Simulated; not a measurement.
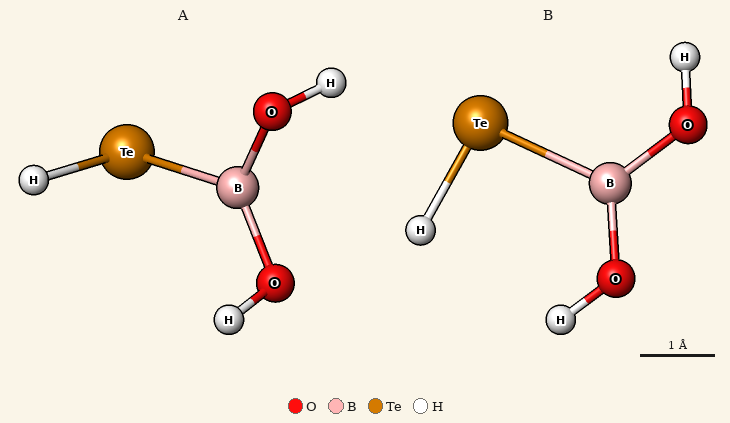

Two geometries of BH₃TeO₂, drawn at one scale. One is the start of a relaxation, the other its converged end. The picture is a ball-and-stick view, seen at a tilt.

Computed with an electronic-structure code, RKS B3LYP/def2-SVPD. Set-up: no spin polarisation; force threshold 0.02 eV/Å; at most 50 steps.

**Which one is relaxed?**

Structure B is the relaxed one. The run was meant to prepare an end point of a later path (hydrogen shift) calculation, from a guessed geometry; whether the relaxed structure still is that end point isn't judged here. The energy falls by 1.462 eV in 24 accepted moves (28 points after the start). The largest force component goes from 2.3 to 0.014 eV/Å. The line search rejected the trial steps at points 8, 18, 21, 24 of the run, counted from 0. The atom that moves furthest after the best rigid fit is an H atom (0.87 Å). By element the largest moves are H 0.87 Å, O 0.79 Å, Te 0.74 Å, B 0.26 Å. Near-neighbour distances that change, for instance: B–Te 2.156 → 2.232 Å, B–O 1.428 → 1.357 Å, H–O 1.014 → 0.960 Å, B–O 1.407 → 1.355 Å. Bond angles that change, for instance: B–O–H 106.3° → 117.8°, B–O–H 107.2° → 116.5°. Among other motions, groups turn about B–O by about 90°, B–Te by about 90°, B–O by about 85°.

Time and hardware: the B3LYP/def2-SVPD relaxation behind this (7 atoms in its input) took 2 min of wall time on 2 threads of Arm Neoverse V1, with a peak memory of 0.31 GiB. The command was `dft run input.yaml --threads 2 --pin off --max-ram 3072MiB --backend cpu --events-out ev --progress --plain --runs-dir out`. The host was shared, and the program was a development build.
